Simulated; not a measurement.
The calculation's input:

```
basis:
  gaussian: {orbitals: def2-SVPD}
crystal:
  periodic: [false, false, false]
  atoms:
    - {symbol: C, position_ang: [0.914126, 2.520643, -0.049472]}
    - {symbol: F, position_ang: [-1.096133, 0.717993, -0.631276]}
    - {symbol: F, position_ang: [0.407653, 0.047274, 1.367808]}
    - {symbol: F, position_ang: [-1.376811, 1.904614, 1.643407]}
    - {symbol: Ge, position_ang: [0.825798, 2.163543, -2.069456]}
    - {symbol: Si, position_ang: [-0.266192, 1.312282, 0.643415]}
    - {symbol: H, position_ang: [1.620934, 0.777902, -1.916090]}
    - {symbol: H, position_ang: [1.923822, 2.325790, 0.345937]}
    - {symbol: H, position_ang: [0.611221, 3.552416, 0.182138]}
hamiltonian: {xc: {name: PBE0}}
output: {forces: true, orbitals: {seedname: orbitals}}
```

Launched as:

```sh
dft run input.yaml --threads 2 --pin off --max-ram 4350MiB --events-out events.jsonl --progress --plain --runs-dir runs
```

Geometry: B3LYP-D3(BJ)/def2-SVP.

Theory: isolated molecule in a Gaussian basis; Kohn-Sham density functional theory, functional PBE0.

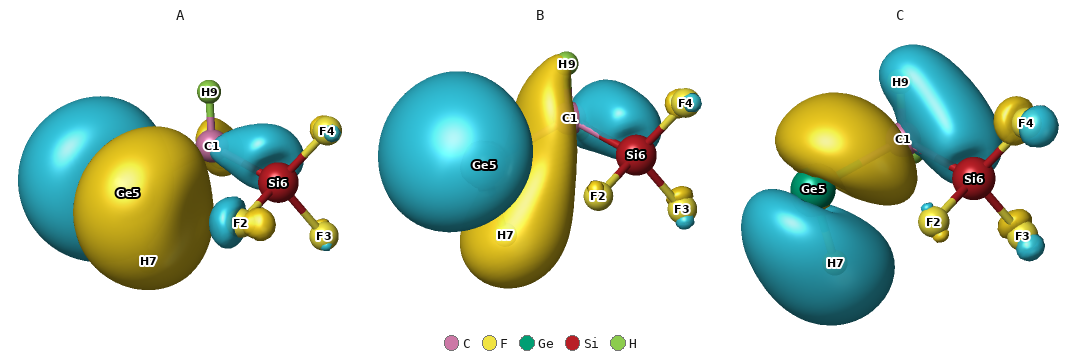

CH$_{3}$F$_{3}$GeSi. Three frontier orbitals at ±0.08 Å⁻³ᐟ² (yellow and cyan are the two phases), in no order.

**Order the three orbitals by energy and name them.**

C is the HOMO−1 (−9.01 eV). It lies mainly on Ge5 (about 35 %), C1 (about 30 %) and H7 (about 20 %). B is the HOMO (−7.09 eV). It lies mainly on Ge5 (about 70 %), H7 (about 15 %) and C1 (about 10 %). A is the LUMO (−2.86 eV). By Hirshfeld shares it lies mainly on Ge5 (about 80 %).

**What is the HOMO–LUMO gap?**

4.23 eV between the orbital energies.

Timing: the run behind this (9 atoms in its input) took 6 s (wall time) on 2 threads of Intel Xeon 6975P-C (Granite Rapids). The host was shared, and the program was a development build.
